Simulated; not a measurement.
## Electronic structure of Al2FH2 (doublet) in real space

Input

```
crystal:
  periodic: [false, false, false]
  atoms:
    - {symbol: F, position_ang: [-0.139812, -2.075680, 2.115919]}
    - {symbol: Al, position_ang: [-0.318188, -0.567257, 1.459122]}
    - {symbol: Al, position_ang: [0.149971, 0.480267, -0.859697]}
    - {symbol: H, position_ang: [-1.129714, 0.751976, -1.765640]}
    - {symbol: H, position_ang: [1.437743, 1.410694, -0.949705]}
basis:
  gaussian: {orbitals: def2-TZVPP}
magnetization: {spin_polarized: true, initial_magnetization: 1}
hamiltonian: {xc: pbe0, dispersion: d4}
output: {orbitals: {seedname: orbitals}}
```

Command:

```sh
dft run in.yaml --threads 2 --pin off --events-out ev --progress --plain --max-ram 4352MiB
```

Geometry: PBE0-D4/def2-TZVP.

All numbers below come from UKS PBE0-D4/def2-TZVPP.

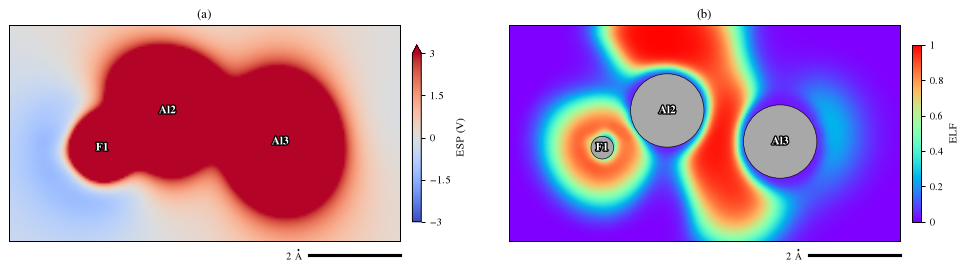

Figure 1. (a) electrostatic potential; (b) ELF on the plane of atoms F1, Al2 and Al3. Grey discs cover the atomic cores in the ELF map.

### Describe what can be read from this map.

The plane passes through F and Al nuclei.
Al–F (1.65 Å): the ELF peaks at about 0.85 in the valence shell of F, 0.6 Å from its nucleus, and is about 0.30 at the midpoint.
Al–Al (2.59 Å): the ELF peaks at about 0.95 between the atoms (a covalent bond).
The ELF also peaks beside F1, away from the bonds: non-bonding electrons, paired or unpaired.
In this plane, outside the dense part of the molecule, the potential is most negative (−1.3 V) near F1.

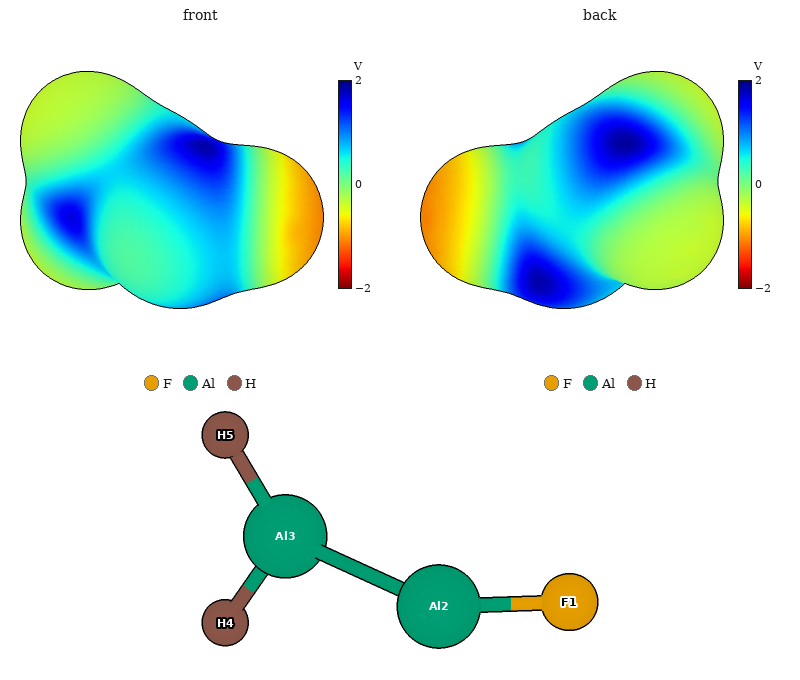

Figure 2. The molecular electrostatic potential painted on the density surface at 0.001 e/bohr³, seen from the front and from behind; red is negative and blue positive. The bare structure is drawn below in the same view.

### Which sites attract a positive test charge, and which a negative one?

A positive charge is drawn to the negative regions and a negative charge to the positive ones. The most negative region (about −1.1 V) lies over F1, the most positive (about +1.8 V) over Al2 and Al3.

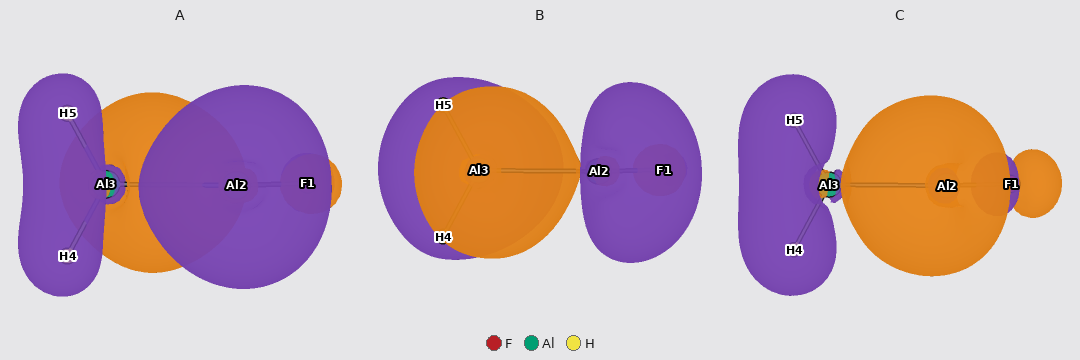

Figure 3. Three frontier orbitals at ±0.06 Å⁻³ᐟ² (orange and purple are the two phases), in no order.

### Order the three orbitals by energy and name them. All are α orbitals.

C is the HOMO−1 (α) (−8.63 eV). It lies mainly on Al2 (about 50 %), Al3 (about 25 %), H4 (about 10 %), H5 (about 10 %) and F1 (about 5 %). A is the HOMO (α) (−5.34 eV). It lies mainly on Al2 (about 55 %) and Al3 (about 40 %). B is the LUMO (α) (−2.21 eV). It lies mainly on Al3 (about 55 %) and Al2 (about 35 %).

### What is the gap between the highest occupied and lowest empty α orbitals?

3.13 eV between the orbital energies.

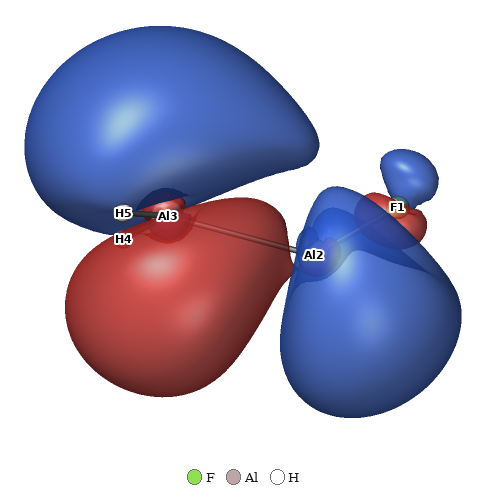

Figure 4. The LUMO (α) at ±0.04 Å⁻³ᐟ² (red and blue are the two phases), seen from one side.

### Where does this orbital lie, and at what energy?

It lies mainly on Al3 (about 55 %) and Al2 (about 35 %). Its energy is −2.21 eV.

Run time: the PBE0-D4/def2-TZVPP run behind this (5 atoms in its input) took 2.2 s on 2 threads of Arm Neoverse V2. The host was shared with other jobs. The program was a development build.
